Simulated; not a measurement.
## Run report: CH₃FGeS, geometry relaxation

System: CH₃FGeS, SMILES F[CH]1[S][GeH2]1.
Method: RKS PBE0-D4/def2-SVPD.

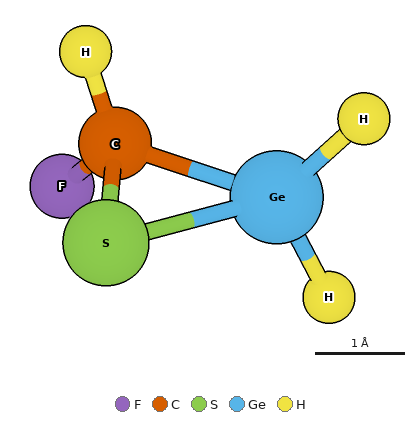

**Figure 1.** The starting structure (ball-and-stick view, seen at a tilt). Sticks mark near contacts. Bond lengths as drawn: C–F 1.38 Å, C–Ge 1.96 Å, C–H 1.10 Å, C–S 1.85 Å, Ge–H 1.54 Å and Ge–S 2.24 Å.

Input:
```yaml
crystal:
  periodic: [false, false, false]
  atoms:
    - { symbol: F, position_ang: [-0.243864, -0.095373, -2.005548] }
    - { symbol: C, position_ang: [-0.603989, -0.312013, -0.689272] }
    - { symbol: S, position_ang: [0.271957, -1.705481, 0.14764] }
    - { symbol: Ge, position_ang: [0.528332, 0.449251, 0.723154] }
    - { symbol: H, position_ang: [-1.704465, -0.342826, -0.606878] }
    - { symbol: H, position_ang: [-0.049431, 0.858301, 2.090943] }
    - { symbol: H, position_ang: [1.862661, 1.08014, 0.29426] }
basis:
  gaussian: { orbitals: def2-SVPD }
hamiltonian:
  xc: pbe0
  dispersion: d4
output:
  forces: true
relax:
  f_tol: 0.003
  max_steps: 120
```

Hardware: 1 thread of Arm Neoverse V1, 24 GiB of memory available, shared host.

Command:
```bash
dft run input.yaml --threads 1 --pin off --max-ram 2560MiB --backend cpu --events-out ev --progress --plain --runs-dir out
```

What the program printed:
```
The last accepted step is kept in [file] (removed where the run ends without a failure and the disk answers)
Engine: dft, aarch64-unknown-linux-gnu
Functional definition: PBE0
  parameter a = 0.25
  parameter kappa = 0.804
  parameter beta = 0.06672455060314922
  exchange = (1 - a)*pbe_x(kappa = kappa, mu = beta*pi^2/3) + a*exact_x
  correlation = pbe_c(beta = beta)
1357 factors; integrals over basis functions are off by at most 2.5e-4 eV
mean field evaluation 1: about -71125.9443 eV, gradient 3.1e1 eV
mean field evaluation 2: about -71123.7327 eV, gradient 4.4e1 eV
mean field evaluation 4: about -71127.8368 eV, gradient 1.2e0 eV
mean field evaluation 8: about -71127.8528 eV, gradient 1.9e-2 eV
mean field -71127.85279148 eV, -2613.9003778967 hartree, gradient 2.7e-5 eV, S^2 0.000000; 0 other end points of the search recorded, 0 dependent functions left out
the calculation of the forces begins
reference -71127.85282855 eV, -2613.9003792588 hartree; 33, 33 occupied and 99, 99 virtual orbitals, 1357 factors
relax step   1: F+E_penalty+E_count = -71127.98462712 eV  Δ(F+E_penalty+E_count) = +0.000e0 eV  max|allowed force component| = 6.484e-1 eV/Å  Δτ_max = 0.0000 Å  (26 SCF iters, accepted)
these checks for a lower state are left out or cut short: starts, cluster_reference, orbital_swaps, neighbouring_geometries, increment
1357 factors; integrals over basis functions are off by at most 2.4e-4 eV
mean field evaluation 16: about -71127.8536 eV, gradient 2.6e0 eV
mean field -71127.87040665 eV, -2613.9010252422 hartree, gradient 8.9e-6 eV, S^2 0.000000; 0 other end points of the search recorded, 0 dependent functions left out
the calculation of the forces begins
reference -71127.87044365 eV, -2613.9010266021 hartree; 33, 33 occupied and 99, 99 virtual orbitals, 1357 factors
relax step   2: F+E_penalty+E_count = -71128.00260332 eV  Δ(F+E_penalty+E_count) = -1.798e-2 eV  max|allowed force component| = 2.699e-1 eV/Å  Δτ_max = 0.0229 Å  (31 SCF iters, accepted)
these checks for a lower state are left out or cut short: starts, cluster_reference, orbital_swaps, neighbouring_geometries, increment
1357 factors; integrals over basis functions are off by at most 2.3e-4 eV
mean field -71127.87264239 eV, -2613.9011074042 hartree, gradient 8.9e-6 eV, S^2 0.000000; 0 other end points of the search recorded, 0 dependent functions left out
the calculation of the forces begins
reference -71127.87267938 eV, -2613.9011087635 hartree; 33, 33 occupied and 99, 99 virtual orbitals, 1357 factors
relax step   3: F+E_penalty+E_count = -71128.00496527 eV  Δ(F+E_penalty+E_count) = -2.362e-3 eV  max|allowed force component| = 4.751e-2 eV/Å  Δτ_max = 0.0098 Å  (31 SCF iters, accepted)
these checks for a lower state are left out or cut short: starts, cluster_reference, orbital_swaps, neighbouring_geometries, increment
1357 factors; integrals over basis functions are off by at most 2.4e-4 eV
mean field evaluation 32: about -71127.8727 eV, gradient 1.8e-4 eV
mean field -71127.87272253 eV, -2613.9011103491 hartree, gradient 2.0e-5 eV, S^2 0.000000; 0 other end points of the search recorded, 0 dependent functions left out
the calculation of the forces begins
reference -71127.87275952 eV, -2613.9011117086 hartree; 33, 33 occupied and 99, 99 virtual orbitals, 1357 factors
relax step   4: F+E_penalty+E_count = -71128.00504002 eV  Δ(F+E_penalty+E_count) = -7.474e-5 eV  max|allowed force component| = 1.989e-2 eV/Å  Δτ_max = 0.0042 Å  (24 SCF iters, accepted)
these checks for a lower state are left out or cut short: starts, cluster_reference, orbital_swaps, neighbouring_geometries, increment
1357 factors; integrals over basis functions are off by at most 2.4e-4 eV
mean field -71127.87274709 eV, -2613.9011112520 hartree, gradient 1.0e-5 eV, S^2 0.000000; 0 other end points of the search recorded, 0 dependent functions left out
the calculation of the forces begins
reference -71127.87278409 eV, -2613.9011126116 hartree; 33, 33 occupied and 99, 99 virtual orbitals, 1357 factors
relax step   5: F+E_penalty+E_count = -71128.00505511 eV  Δ(F+E_penalty+E_count) = -1.509e-5 eV  max|allowed force component| = 5.346e-3 eV/Å  Δτ_max = 0.0027 Å  (24 SCF iters, accepted)
these checks for a lower state are left out or cut short: starts, cluster_reference, orbital_swaps, neighbouring_geometries, increment
1357 factors; integrals over basis functions are off by at most 2.4e-4 eV
mean field -71127.87270737 eV, -2613.9011097921 hartree, gradient 8.7e-6 eV, S^2 0.000000; 0 other end points of the search recorded, 0 dependent functions left out
the calculation of the forces begins
reference -71127.87274436 eV, -2613.9011111516 hartree; 33, 33 occupied and 99, 99 virtual orbitals, 1357 factors
relax step   6: F+E_penalty+E_count = -71128.00501804 eV  Δ(F+E_penalty+E_count) = +3.707e-5 eV  max|allowed force component| = 1.449e-2 eV/Å  Δτ_max = 0.0040 Å  (25 SCF iters, rejected (line search))
these checks for a lower state are left out or cut short: starts, cluster_reference, orbital_swaps, neighbouring_geometries, increment
1357 factors; integrals over basis functions are off by at most 2.4e-4 eV
mean field -71127.87275011 eV, -2613.9011113629 hartree, gradient 3.1e-5 eV, S^2 0.000000; 0 other end points of the search recorded, 0 dependent functions left out
the calculation of the forces begins
reference -71127.87278711 eV, -2613.9011127225 hartree; 33, 33 occupied and 99, 99 virtual orbitals, 1357 factors
relax step   7: F+E_penalty+E_count = -71128.00505970 eV  Δ(F+E_penalty+E_count) = -4.595e-6 eV  max|allowed force component| = 7.642e-4 eV/Å  Δτ_max = 0.0010 Å  (21 SCF iters, accepted)
1357 factors; integrals over basis functions are off by at most 2.4e-4 eV
mean field evaluation 64: about -71127.8728 eV, gradient 1.7e-3 eV
```

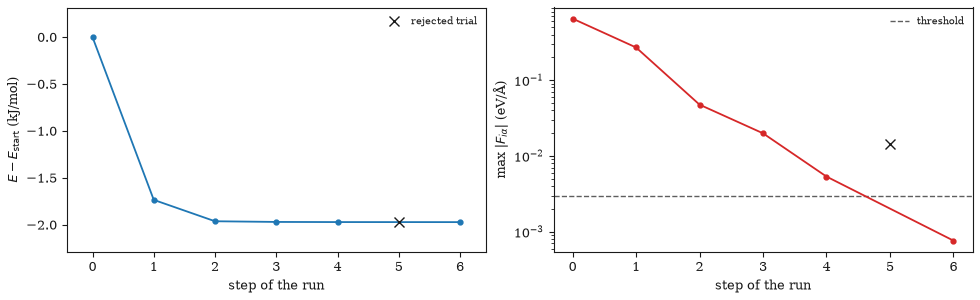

**Figure 2.** Progress of the relaxation, step by step (the first geometry is step 0 here and step 1 in the log).

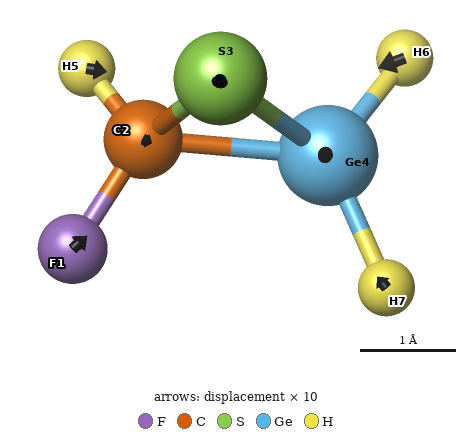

**Figure 3.** The starting structure with the displacements as black arrows, magnified 10 times (ball-and-stick view, seen at a tilt). The two geometries are laid on each other by the best rigid fit. H6 moves most after the best rigid fit: 0.030 Å. By element the largest moves are H 0.030 Å, F 0.021 Å, Ge 0.015 Å, S 0.015 Å, C 0.010 Å. Among the contacts that change: S3–Ge4 2.245 → 2.219 Å, F1–C2 1.382 → 1.363 Å, C2–Ge4 1.964 → 1.946 Å, C2–S3 1.846 → 1.832 Å. The energy falls by 1.97 kJ/mol in 6 geometry steps. The largest force component goes from 0.65 to 0.00076 eV/Å. The line search rejected the trial step at point 5 (counted from 0) and went back. (Atoms are counted from 1 in the order of the input.)

```
mean field -71127.87275011 eV, -2613.9011113629 hartree, gradient 3.1e-5 eV, S^2 0.000000; 1 other end points of the search recorded, 0 dependent functions left out
the calculation of the forces begins
reference -71127.87278711 eV, -2613.9011127225 hartree; 33, 33 occupied and 99, 99 virtual orbitals, 1357 factors
Total energy: -71128.00509670 eV, -2613.9059750103 hartree
Atom 0 at    -0.244964    -0.095546    -1.984476 Å, force     0.000096    -0.000016     0.000341 eV/Å
Atom 1 at    -0.596897    -0.306068    -0.684403 Å, force     0.000119     0.000764    -0.000563 eV/Å
Atom 2 at     0.270621    -1.691997     0.141843 Å, force     0.000235    -0.000644     0.000218 eV/Å
Atom 3 at     0.530514     0.435274     0.717294 Å, force    -0.000277     0.000081    -0.000099 eV/Å
Atom 4 at    -1.688145    -0.337940    -0.592866 Å, force    -0.000188    -0.000123     0.000227 eV/Å
Atom 5 at    -0.058556     0.854401     2.062320 Å, force     0.000114     0.000010    -0.000123 eV/Å
Atom 6 at     1.848628     1.073875     0.294588 Å, force    -0.000099    -0.000073    -0.000001 eV/Å
Dipole moment:    -0.061664     0.405468     0.377622 e Å
```

Trajectory as extended XYZ (Å, eV, eV/Å), 7 frames, from step=1 to step=7:
```
7
Properties=species:S:1:pos:R:3:forces:R:3 step=1 energy=-71127.98463
F    -0.2439   -0.0954   -2.0055   -0.1500  -0.1237   0.6484
C    -0.6040   -0.3120   -0.6893    0.1609   0.0250  -0.2031
S     0.2720   -1.7055    0.1476   -0.1147   0.5195  -0.0954
Ge    0.5283    0.4493    0.7232   -0.0724  -0.2843  -0.1717
H    -1.7045   -0.3428   -0.6069    0.3053  -0.0061  -0.0247
H    -0.0494    0.8583    2.0909    0.0664  -0.0498  -0.2157
H     1.8627    1.0801    0.2943   -0.1954  -0.0808   0.0622
7
Properties=species:S:1:pos:R:3:forces:R:3 step=2 energy=-71128.00260
F    -0.2425   -0.0929   -1.9889   -0.0735  -0.0468   0.2699
C    -0.6016   -0.3066   -0.6824    0.1287  -0.0142  -0.1658
S     0.2729   -1.6954    0.1448   -0.0616   0.1805  -0.0360
Ge    0.5300    0.4406    0.7188   -0.0460  -0.1190  -0.0606
H    -1.6953   -0.3419   -0.6005    0.0740   0.0020   0.0136
H    -0.0544    0.8553    2.0688    0.0079  -0.0017  -0.0260
H     1.8520    1.0729    0.2936   -0.0295  -0.0008   0.0048
7
Properties=species:S:1:pos:R:3:forces:R:3 step=3 energy=-71128.00497
F    -0.2414   -0.0949   -1.9824   -0.0051  -0.0046   0.0189
C    -0.5972   -0.3063   -0.6824    0.0117  -0.0014  -0.0475
S     0.2692   -1.6935    0.1435   -0.0056   0.0073  -0.0036
Ge    0.5305    0.4339    0.7177    0.0028   0.0084   0.0152
H    -1.6886   -0.3362   -0.5960   -0.0105  -0.0085   0.0139
H    -0.0564    0.8529    2.0635   -0.0008   0.0011   0.0016
H     1.8450    1.0762    0.2905    0.0075  -0.0023   0.0015
7
Properties=species:S:1:pos:R:3:forces:R:3 step=4 energy=-71128.00504
F    -0.2434   -0.0950   -1.9833   -0.0018   0.0014   0.0022
C    -0.5975   -0.3058   -0.6835    0.0033  -0.0029  -0.0199
S     0.2701   -1.6918    0.1423    0.0002  -0.0066   0.0026
Ge    0.5303    0.4351    0.7176    0.0008   0.0055   0.0061
H    -1.6888   -0.3387   -0.5950   -0.0020   0.0021   0.0084
H    -0.0571    0.8542    2.0633   -0.0005   0.0004   0.0000
H     1.8477    1.0740    0.2930    0.0000   0.0003   0.0005
7
Properties=species:S:1:pos:R:3:forces:R:3 step=5 energy=-71128.00506
F    -0.2450   -0.0965   -1.9849   -0.0005   0.0040   0.0035
C    -0.5969   -0.3059   -0.6845    0.0053  -0.0031  -0.0026
S     0.2706   -1.6919    0.1417   -0.0015  -0.0005   0.0017
Ge    0.5304    0.4353    0.7175    0.0029   0.0014  -0.0025
H    -1.6880   -0.3373   -0.5929   -0.0052  -0.0015   0.0003
H    -0.0583    0.8540    2.0628   -0.0006   0.0003  -0.0010
H     1.8483    1.0742    0.2946   -0.0004  -0.0006   0.0007
7
Properties=species:S:1:pos:R:3:forces:R:3 step=6 energy=-71128.00502 accepted=F
F    -0.2460   -0.0931   -1.9836    0.0010  -0.0080  -0.0116
C    -0.5973   -0.3067   -0.6840   -0.0001   0.0145   0.0061
S     0.2716   -1.6920    0.1410    0.0029  -0.0062   0.0022
Ge    0.5312    0.4352    0.7169   -0.0110  -0.0021   0.0024
H    -1.6887   -0.3400   -0.5922    0.0062   0.0033   0.0012
H    -0.0601    0.8565    2.0603    0.0033  -0.0034   0.0027
H     1.8506    1.0721    0.2960   -0.0023   0.0019  -0.0030
7
Properties=species:S:1:pos:R:3:forces:R:3 step=7 energy=-71128.00506
F    -0.2450   -0.0955   -1.9845    0.0001   0.0000   0.0003
C    -0.5969   -0.3061   -0.6844    0.0001   0.0008  -0.0006
S     0.2706   -1.6920    0.1418    0.0002  -0.0006   0.0002
Ge    0.5305    0.4353    0.7173   -0.0003   0.0001  -0.0001
H    -1.6881   -0.3379   -0.5929   -0.0002  -0.0001   0.0002
H    -0.0586    0.8544    2.0623    0.0001   0.0000  -0.0001
H     1.8486    1.0739    0.2946   -0.0001  -0.0001   0.0000
```

Results in brief:

| quantity | value |
| --- | --- |
| outcome | converged |
| total energy | −71128.0051 eV |
| mean-field energy | −71127.8728 eV |
| largest force (length of the vector) at the end | 0.001 eV/Å |
| wall time | 65 s |
| peak memory | 0.34 GiB |
